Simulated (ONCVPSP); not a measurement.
**Pseudopotential generation, with input and output: Sn**

Tin (Sn, Z = 50), core [Ar] 3d10 4s2, reference valence 4p6 4d10 5s1 (an ion of charge +3), valence charge 20. Computed at this level: ONCV potential, PBEsol, fully relativistic, made with ONCVPSP 4.0.1.

### Key numbers

- outcome: generated, with a ghost state
- cutoffs needed: 51 Ha and 63 Ha (the cutoffs at which the residual kinetic energy of the hardest occupied pseudo-wave falls to 1 and 0.1 mHa per electron)
- ghost test: GHOST(-) flagged for s at -46.5 eV; no localised positive-energy state flagged
- configuration tests: 3 of 4 tests not solved
- largest excitation error among the tests solved: -13 meV (all-electron minus pseudo) for 4p6 4d10 5s2
- range over which the phases arctan(r R′/R) at the test radius agree within 0.05 rad (a looser test near the poles than one of phase shifts): s: between about -1.6 and 4.8 Ha; p3/2: over the whole range computed; p1/2: over the whole range computed; d5/2: over the whole range computed; d3/2: over the whole range computed; f7/2: not judged, local potential alone; f5/2: not judged, local potential alone
- hardware: 1 CPU thread, shared host
- wall time: 6.8 s

### Notes

The potential has a bound ghost state, so it can't be used as it stands. Warnings of the program, in the generation or the tests: wellstate: negative energy specified for n= 5 l= 1.

### The input
```
# ATOM AND REFERENCE CONFIGURATION
# atsym  z   nc   nv     iexc    psfile
  Sn 50.00    7    3  -116133      upf
#
#   n    l    f
    1    0    2.00
    2    0    2.00
    2    1    6.00
    3    0    2.00
    3    1    6.00
    3    2   10.00
    4    0    2.00
    4    1    6.00
    4    2   10.00
    5    0    1.00
#
# PSEUDOPOTENTIAL AND OPTIMIZATION
# lmax
    2
#
#   l,   rc,      ep,       ncon, nbas, qcut
    0    1.80    0.00    5    8    2.80
    1    1.25    0.00    4    9   12.60
    2    1.25    0.00    4    8   14.50
#
# LOCAL POTENTIAL
# lloc, lpopt,  rc(5),   dvloc0
    4    3    1.00    2.00
#
# VANDERBILT-KLEINMAN-BYLANDER PROJECTORs
# l, nproj, debl
    0    2    2.80
    1    2    1.10
    2    2    2.10
#
# MODEL CORE CHARGE
# icmod, fcfact, rcfact
    0    0.00    0.00
#
# LOG DERIVATIVE ANALYSIS
# epsh1, epsh2, depsh
   -6.00    5.00    0.04
#
# OUTPUT GRID
# rlmax, drl
    6.00    0.01
#
# TEST CONFIGURATIONS
# ncnf
    4
# nvcnf
#   n    l    f
    4
    4    1    6.00
    4    2   10.00
    5    0    2.00
    5    1    2.00
#
    4
    4    1    6.00
    4    2   10.00
    5    0    2.00
    5    1    1.00
#
    3
    4    1    6.00
    4    2   10.00
    5    0    2.00
#
    4
    4    1    6.00
    4    2   10.00
    5    0    1.00
    5    1    3.00
#
```

Run as:
```bash
oncvpspr.x < Sn.dat > Sn.out
```

### Output (extracts)
```
ONCVPSP  (Optimized Norm-Conservinng Vanderbilt PSeudopotential)
relativistic version 4.0.1

#   n    l    f        energy (Ha)
    1    0    2.00    -1.0660955D+03
    2    0    2.00    -1.6182921D+02
    2    1    6.00    -1.4278571D+02    -1.5125504D+02
    3    0    2.00    -3.2100865D+01
    3    1    6.00    -2.6258589D+01    -2.7805076D+01
    3    2   10.00    -1.8340420D+01    -1.8659768D+01
    4    0    2.00    -5.9973601D+00
    4    1    6.00    -4.2883832D+00    -4.5679328D+00
    4    2   10.00    -2.0071327D+00    -2.0462778D+00
    5    0    1.00    -1.3212749D+00

Reference configufation results
  iterations    22
  all-electron total energy (Ha)   -6.17434243D+03

Begin loop to  construct optimized pseudo wave functions
and semi-local pseudopoentials for all angular momenta

   Wellstate for l =  0  n =  8 kap= -1
     eigenvalue =   1.4787
     asymptotic potential =   1.9787
     half-point radius =  4.4502

Calculating optimized projector #   1

 for l=   0

    Fraction of norm inside rc  0.335362
    Optimizing pswf for qcut=   2.79 a_B^-1,  ecut=   3.89 Ha
    Residual kinetic energy error=  2.20D-02 Ha

    Energy error per electron        Cutoff
         Ha          eV             Ha
         0.01000     0.27211        6.46
         0.00100     0.02721       41.88
         0.00010     0.00272       51.78
         0.00001     0.00027       58.32

Calculating optimized projector #   2

 for l=   0

    Fraction of norm inside rc  0.046898
    Optimizing pswf for qcut=   2.79 a_B^-1,  ecut=   3.89 Ha
    Residual kinetic energy error=  1.09D-01 Ha

    Energy error per electron        Cutoff
         Ha          eV             Ha
         0.01000     0.27211       25.61
         0.00100     0.02721       61.08
         0.00010     0.00272       71.04
         0.00001     0.00027       77.89

WARNING wellstate: negative energy specified for n= 5 l=  1
WARNING scattering state with energy  0.25000000
WARNING will be used for the first projector

   Wellstate for l =  1  n =  7 kap= -2
     eigenvalue =   0.2500
     asymptotic potential =   0.7500
     half-point radius =  5.5042

Calculating optimized projector #   1

 for l=   1

    Fraction of norm inside rc  0.869474
    Optimizing pswf for qcut=  12.59 a_B^-1,  ecut=  79.26 Ha
    Residual kinetic energy error=  5.39D-08 Ha

    Energy error per electron        Cutoff
         Ha          eV             Ha
         0.01000     0.27211       35.40
         0.00100     0.02721       48.99
         0.00010     0.00272       58.71
         0.00001     0.00027       66.35

Calculating optimized projector #   2

 for l=   1

    Fraction of norm inside rc  0.016789
    Optimizing pswf for qcut=  12.59 a_B^-1,  ecut=  79.26 Ha
    Residual kinetic energy error=  3.02D-08 Ha

    Energy error per electron        Cutoff
         Ha          eV             Ha
         0.01000     0.27211       13.39
         0.00100     0.02721       36.31
         0.00010     0.00272       51.27
         0.00001     0.00027       61.44

   Wellstate for l =  1  n =  7 kap=  1
     eigenvalue =  -3.4679

Calculating optimized projector #   1

 for l=   1

    Fraction of norm inside rc  0.890542
    Optimizing pswf for qcut=  12.59 a_B^-1,  ecut=  79.26 Ha
    Residual kinetic energy error=  5.33D-08 Ha

    Energy error per electron        Cutoff
         Ha          eV             Ha
         0.01000     0.27211       32.92
         0.00100     0.02721       48.19
         0.00010     0.00272       58.29
         0.00001     0.00027       66.15

Calculating optimized projector #   2

 for l=   1

    Fraction of norm inside rc  0.017436
    Optimizing pswf for qcut=  12.59 a_B^-1,  ecut=  79.26 Ha
    Residual kinetic energy error=  3.66D-08 Ha

    Energy error per electron        Cutoff
         Ha          eV             Ha
         0.01000     0.27211       14.18
         0.00100     0.02721       34.08
         0.00010     0.00272       51.02
         0.00001     0.00027       61.52

   Wellstate for l =  2  n =  6 kap= -3
     eigenvalue =   0.0929
     asymptotic potential =   0.5929
     half-point radius =  4.5340

Calculating optimized projector #   1

 for l=   2

    Fraction of norm inside rc  0.695937
    Optimizing pswf for qcut=  14.50 a_B^-1,  ecut= 105.11 Ha
    Residual kinetic energy error=  1.49D-08 Ha

    Energy error per electron        Cutoff
         Ha          eV             Ha
         0.01000     0.27211       37.76
         0.00100     0.02721       50.16
         0.00010     0.00272       61.84
         0.00001     0.00027       73.24

Calculating optimized projector #   2

 for l=   2

    Fraction of norm inside rc  0.031525
    Optimizing pswf for qcut=  14.50 a_B^-1,  ecut= 105.11 Ha
    Residual kinetic energy error=  7.30D-10 Ha

    Energy error per electron        Cutoff
         Ha          eV             Ha
         0.01000     0.27211       26.44
         0.00100     0.02721       39.18
         0.00010     0.00272       51.79
         0.00001     0.00027       63.96

   Wellstate for l =  2  n =  6 kap=  2
     eigenvalue =   0.0537

Calculating optimized projector #   1

 for l=   2

    Fraction of norm inside rc  0.706767
    Optimizing pswf for qcut=  14.50 a_B^-1,  ecut= 105.11 Ha
    Residual kinetic energy error=  1.50D-08 Ha

    Energy error per electron        Cutoff
         Ha          eV             Ha
         0.01000     0.27211       38.63
         0.00100     0.02721       51.16
         0.00010     0.00272       62.95
         0.00001     0.00027       74.14

Calculating optimized projector #   2

 for l=   2

    Fraction of norm inside rc  0.031050
    Optimizing pswf for qcut=  14.50 a_B^-1,  ecut= 105.11 Ha
    Residual kinetic energy error=  7.21D-10 Ha

    Energy error per electron        Cutoff
         Ha          eV             Ha
         0.01000     0.27211       27.01
         0.00100     0.02721       39.97
         0.00010     0.00272       52.68
         0.00001     0.00027       64.87

Construct Vanderbilt / Kleinmman-Bylander projectors

B matrix Hermiticity error, ll=  0  kap= -1
   1   2    1.5342D-04

  Orthonormal projector coefficients  2.3442E+01  3.8227E+00

B matrix Hermiticity error, ll=  1  kap= -2
   1   2    4.3165D-04

  Orthonormal projector coefficients  8.9241E+00  1.0907E+00

B matrix Hermiticity error, ll=  1  kap=  1
   1   2    4.6868D-04

  Orthonormal projector coefficients  8.2024E+00  1.0108E+00

B matrix Hermiticity error, ll=  2  kap= -3
   1   2   -2.0645D-04

  Orthonormal projector coefficients -1.5232E+00  3.1726E-01

B matrix Hermiticity error, ll=  2  kap=  2
   1   2   -2.1202D-04

  Orthonormal projector coefficients -1.6632E+00  3.0940E-01

 Orthonormal scalar projector coefficients, l =  1
  8.6736E+00  1.0720E+00  1.9911E-03  1.1791E-05

 Orthonormal spin-orbit projector coefficients, l =  1
  7.1112E-01 -1.9891E-01  2.2424E-02 -2.7528E-04

 Orthonormal scalar projector coefficients, l =  2
 -1.5776E+00  3.1343E-01 -9.2013E-04  6.3193E-05

 Orthonormal spin-orbit projector coefficients, l =  2
  7.7870E-02 -2.4187E-02  6.5027E-03 -1.0433E-03

Pseudoatom total energy -165.957012

Diagnostic tests using Vanderbilt-Kleinman-Bylander pseudopotentials
  relativistic with J = L +/- 1/2 projectors

   l  kap   rcore       rmatch      e in        delta e    norm test   slope test

   0  -1   1.8018349   1.8565425  -1.3212749  -0.0000014   1.0001712   1.0000368
   0  -1   1.8018349   1.8565425   1.4787251   0.0000016   1.0002542   1.0002542

   1  -2   1.2509449   1.2889263  -4.2883832  -0.0000079   1.0002202   1.0002490
   1   1   1.2509449   1.2889263  -4.5679328   0.0000109   1.0002328   1.0002367
   1  -2   1.2509449   1.2889263   0.2500000   0.0001224   1.0005207   1.0005207
   1   1   1.2509449   1.2889263   0.2397599   0.0001554   1.0005157   1.0005157

   2  -3   1.2509449   1.2889263  -2.0071327  -0.0000106   1.0001680   1.0002416
   2   2   1.2509449   1.2889263  -2.0462778   0.0000349   1.0001833   1.0001832
   2  -3   1.2509449   1.2889263   0.0928673   0.0000541   1.0004050   1.0004050
   2   2   1.2509449   1.2889263   0.0897935   0.0000626   1.0004072   1.0004072

Diagnostic tests using Vanderbilt-Kleinman-Bylander pseudopotentials
  relativistic with scalar and spin-orbit non-local projectors

   l  kap   rcore       rmatch      e in        delta e    norm test   slope test

   0  -1   1.8018349   1.8565425  -1.3212749  -0.0000014   1.0001712   1.0000368
   0  -1   1.8018349   1.8565425   1.4787251   0.0000016   1.0002542   1.0002542

   1  -2   1.2509449   1.2889263  -4.2883832  -0.0006669   1.0002252   1.0000795
   1   1   1.2509449   1.2889263  -4.5679328  -0.0006388   1.0002244   1.0000763
   1  -2   1.2509449   1.2889263   0.2500000   0.0001010   1.0004920   1.0004920
   1   1   1.2509449   1.2889263   0.2397599   0.0001513   1.0005135   1.0005135

   2  -3   1.2509449   1.2889263  -2.0071327   0.0001876   1.0001276   1.0003700
   2   2   1.2509449   1.2889263  -2.0462778   0.0002387   1.0001409   1.0003053
   2  -3   1.2509449   1.2889263   0.0928673   0.0005039   1.0003738   1.0003738
   2   2   1.2509449   1.2889263   0.0897935   0.0005171   1.0003783   1.0003783

Ghost test for J = L + 1/2

 Testing for bound ghosts
   n   l    E NL Schr. Eq   E Basis Diag.   E Cutoff

       0                       -1.709963     80.17  WARNING - GHOST(-)
   1   0       -1.321276       -1.319864     80.17

   2   1       -4.288391       -4.288383    253.39

   3   2       -2.007143       -2.006266    220.29

 Testing for highly-localized positive-energy ghosts
       l    <radius>/rc     E Basis Diag.   E Cutoff

Ghost test for J = L - 1/2

 Testing for bound ghosts
   n   l    E NL Schr. Eq   E Basis Diag.   E Cutoff

       0                       -1.709963     80.17  WARNING - GHOST(-)
   1   0       -1.321276       -1.319864     80.17

   2   1       -4.567922       -4.567917    253.39

   3   2       -2.046243       -2.045470    220.29

 Testing for highly-localized positive-energy ghosts
       l    <radius>/rc     E Basis Diag.   E Cutoff

Test configuration 0

   n   l kap    f        eae           eps        diff
   1   0  -1  2.0000-1066.09549437
   2   0  -1  2.0000 -161.82920948
   2   1  -2  4.0000 -142.78571120
   2   1   1  2.0000 -151.25503532
   3   0  -1  2.0000  -32.10086516
   3   1  -2  4.0000  -26.25858931
   3   1   1  2.0000  -27.80507644
   3   2  -3  6.0000  -18.34041976
   3   2   2  4.0000  -18.65976764
   4   0  -1  2.0000   -5.99736007
   4   1  -2  4.0000   -4.28838323   -4.28839110   -7.87E-06
   4   1   1  2.0000   -4.56793277   -4.56792182    1.09E-05
   4   2  -3  6.0000   -2.00713274   -2.00714336   -1.06E-05
   4   2   2  4.0000   -2.04627779   -2.04624291    3.49E-05
   5   0  -1  1.0000   -1.32127491   -1.32127634   -1.43E-06

    Total energies and differences
      AE_ref= -6.17434243E+03  AE_tst= -6.17434243E+03  dif=  0.00E+00
      PS_ref= -1.65957012E+02  PS_tst= -1.65957012E+02  dif=  0.00E+00
      PSP excitation error=  0.00E+00

Test configuration 1

psatom_r: WARNING lschvkbb convergence error n,l,kap,iter=   1   0  -1


ea(ii),et,emin,emax -9.532992E-01 -1.048629E+00 -1.048629E+00 -1.048629E+00

psatom_r: WARNING lschvkbb convergence error n,l,kap,iter=   2   1  -2


ea(ii),et,emin,emax -3.828570E+00 -3.445713E+00 -3.445713E+00 -3.445713E+00

psatom_r: WARNING lschvkbb convergence error n,l,kap,iter=   3   2  -3


ea(ii),et,emin,emax -1.552771E+00 -1.397494E+00 -1.397494E+00 -1.397494E+00

psatom_r: WARNING lschvkbb convergence error n,l,kap,iter=   1   0  -1


ea(ii),et,emin,emax -9.532992E-01 -8.579692E-01 -8.579692E-01 -8.579692E-01

psatom_r: WARNING lschvkbb convergence error n,l,kap,iter=   3   1  -2


ea(ii),et,emin,emax -6.303561E-01 -5.673205E-01 -5.673205E-01 -5.673205E-01
run_config_r: WARNING for fully non-local PS atom,
 WARNING no output for configuration 2

Test configuration 2

psatom_r: WARNING lschvkbb convergence error n,l,kap,iter=   1   0  -1


ea(ii),et,emin,emax -9.338810E-01 -1.027269E+00 -1.027269E+00 -1.027269E+00

psatom_r: WARNING lschvkbb convergence error n,l,kap,iter=   2   1  -2


ea(ii),et,emin,emax -3.810431E+00 -3.429388E+00 -3.429388E+00 -3.429388E+00

psatom_r: WARNING lschvkbb convergence error n,l,kap,iter=   3   2  -3


ea(ii),et,emin,emax -1.534729E+00 -1.381256E+00 -1.381256E+00 -1.381256E+00

psatom_r: WARNING lschvkbb convergence error n,l,kap,iter=   1   0  -1


ea(ii),et,emin,emax -9.338810E-01 -8.404929E-01 -8.404929E-01 -8.404929E-01

psatom_r: WARNING lschvkbb convergence error n,l,kap,iter=   3   1  -2


ea(ii),et,emin,emax -6.160992E-01 -5.544892E-01 -5.544892E-01 -5.544892E-01
run_config_r: WARNING for fully non-local PS atom,
 WARNING no output for configuration 3

Test configuration 3

   n   l kap    f        eae           eps        diff
   1   0  -1  2.0000-1065.64301678
   2   0  -1  2.0000 -161.38323117
   2   1  -2  4.0000 -142.33939492
   2   1   1  2.0000 -150.80852311
   3   0  -1  2.0000  -31.65537833
   3   1  -2  4.0000  -25.81312951
   3   1   1  2.0000  -27.35954884
   3   2  -3  6.0000  -17.89518283
   3   2   2  4.0000  -18.21452000
   4   0  -1  2.0000   -5.55451471
   4   1  -2  4.0000   -3.84635983   -3.84907096   -2.71E-03
   4   1   1  2.0000   -4.12560380   -4.12875037   -3.15E-03
   4   2  -3  6.0000   -1.57179800   -1.57288578   -1.09E-03
   4   2   2  4.0000   -1.61043838   -1.61158177   -1.14E-03
   5   0  -1  2.0000   -0.96118340   -0.96009473    1.09E-03

    Total energies and differences
      AE_ref= -6.17434243E+03  AE_tst= -6.17548220E+03  dif= -1.14E+00
      PS_ref= -1.65957012E+02  PS_tst= -1.67096297E+02  dif= -1.14E+00
      PSP excitation error= -4.78E-04

Test configuration 4

psatom_r: WARNING lschvkbb convergence error n,l,kap,iter=   1   0  -1


ea(ii),et,emin,emax -8.903739E-01 -9.794113E-01 -9.794113E-01 -9.794113E-01

psatom_r: WARNING lschvkbb convergence error n,l,kap,iter=   2   1  -2


ea(ii),et,emin,emax -3.757127E+00 -3.381414E+00 -3.381414E+00 -3.381414E+00

psatom_r: WARNING lschvkbb convergence error n,l,kap,iter=   3   2  -3


ea(ii),et,emin,emax -1.481772E+00 -1.333595E+00 -1.333595E+00 -1.333595E+00

psatom_r: WARNING lschvkbb convergence error n,l,kap,iter=   1   0  -1


ea(ii),et,emin,emax -8.903739E-01 -8.013365E-01 -8.013365E-01 -8.013365E-01

psatom_r: WARNING lschvkbb convergence error n,l,kap,iter=   3   1  -2


ea(ii),et,emin,emax -5.629506E-01 -5.066555E-01 -5.066555E-01 -5.066555E-01
run_config_r: WARNING for fully non-local PS atom,
 WARNING no output for configuration 5
```

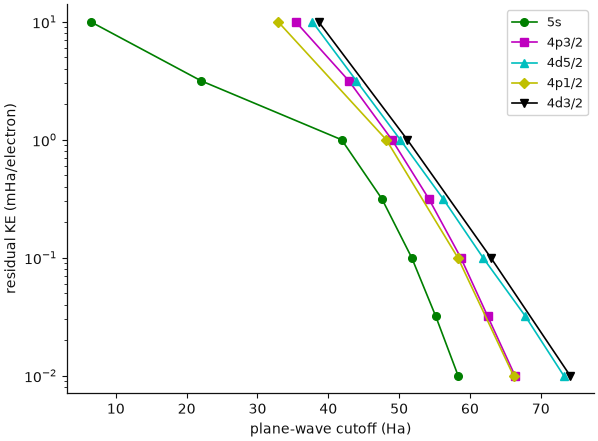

**Figure 1.** Residual kinetic energy of the pseudo-waves (the first of each channel, and further valence shells) beyond the plane-wave cutoff, as the generator prints it.

- Cutoffs for 1 mHa per electron: 4d3/2: 51 Ha; 4d5/2: 50 Ha; 4p3/2: 49 Ha; 4p1/2: 48 Ha; 5s: 42 Ha.
- Cutoffs for the occupied states: 51 Ha for 1 mHa and 63 Ha for 0.1 mHa per electron. The first is set by 4d3/2. The potential isn't sound: its ghost test gives GHOST(-) flagged for s at -46.5 eV; no localised positive-energy state flagged.

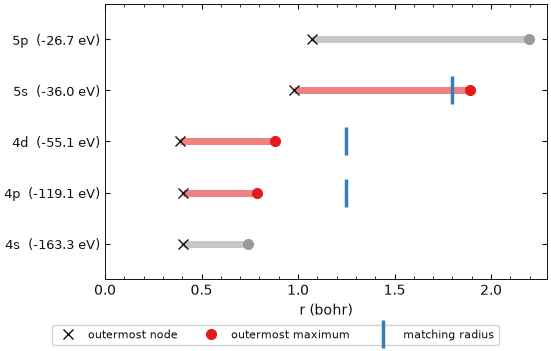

**Figure 2.** Outer shells of the all-electron reference atom: each bar runs from the outermost node (or the nucleus) to the outermost maximum of u(r); the tick is the radius chosen for the pseudo-wave. Shells without a tick have no pseudo-wave of their own. Levels, nodes and maxima are from ld1.x, scalar-relativistic.

- Radii against the shells: 4p: 1.25 bohr, outside the maximum; 4d: 1.25 bohr, outside the maximum; 5s: 1.80 bohr, between node and maximum.

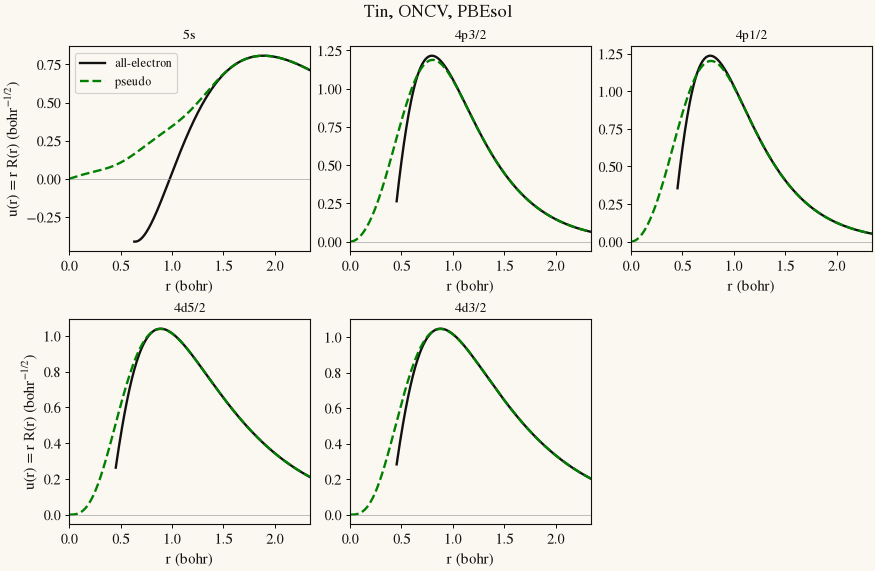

**Figure 3.** All-electron valence functions (solid) with their pseudo partners (dashed). The innermost oscillations of some all-electron curves aren't drawn. Reference configuration 4p6 4d10 5s1.

- Matching radii: 5s at 1.80 bohr; 4p3/2 at 1.25 bohr; 4p1/2 at 1.25 bohr; 4d5/2 at 1.25 bohr; 4d3/2 at 1.25 bohr. The curves merge smoothly, so the plot gives these only roughly.
- Nodes of the pseudo-waves: 5s has no node; 4p3/2 has no node; 4p1/2 has no node; 4d5/2 has no node; 4d3/2 has no node.
- Cutoffs needed: 51 Ha (loose) and 63 Ha (tight), as the cutoffs at which the residual kinetic energy of the hardest occupied pseudo-wave falls to 1 and 0.1 mHa per electron.

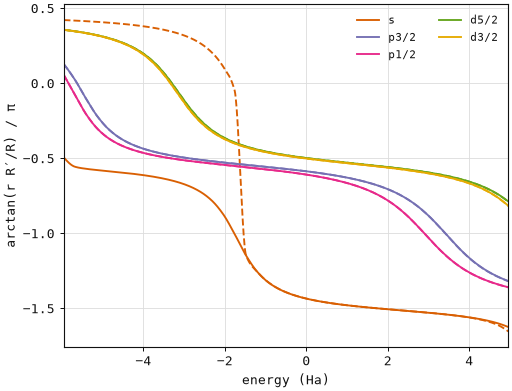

**Figure 4.** Unwrapped phase arctan(r R′/R) in units of π against energy, all-electron (solid) and pseudo (dashed); the pseudo phase is matched to the all-electron one at the reference energy. Here R(r) is the radial function. A near-vertical step is a level narrower than the spacing of the points behind the curves. Not drawn: f7/2: not judged; f5/2: not judged.

- Ghost states: Going away from the reference energies, the phases part by more than π/2 in: s at about -1.6 Ha (below its reference energy, pseudo phase higher, at the flagged ghost). Such a step is either a state that only one of the two atoms has or an ordinary level shifted in energy. The separate test gives: GHOST(-) flagged for s at -46.5 eV; no localised positive-energy state flagged.
- Range over which the phases agree within 0.05 rad: s: between about -1.6 and 4.8 Ha; p3/2: over the whole range drawn; p1/2: over the whole range drawn; d5/2: over the whole range drawn; d3/2: over the whole range drawn.
